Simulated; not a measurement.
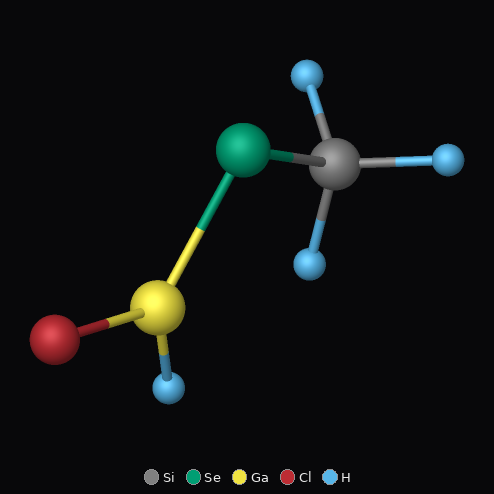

Sticks follow a distance rule. Harmonic vibrations computed with RKS PBE0-D4/def2-TZVP at a stationary point of the same level.

**Is this a minimum or a saddle point?**

A minimum: no imaginary frequency, and the lowest mode lies at 32 cm⁻¹.

**How many vibrational modes are there, and where do they lie?**

18 modes: 32, 47, 86, 127, 296, 396, 422, 433, 598, 600, 611, 909, 932, 950, 2026, 2226, 2242, 2245 cm⁻¹.

Run time: the PBE0-D4/def2-TZVP vibrational analysis behind this took 3.1 min of wall time on one NVIDIA H100 GPU, with 2 threads of AMD EPYC 7R13. Shared host and GPU; development build.
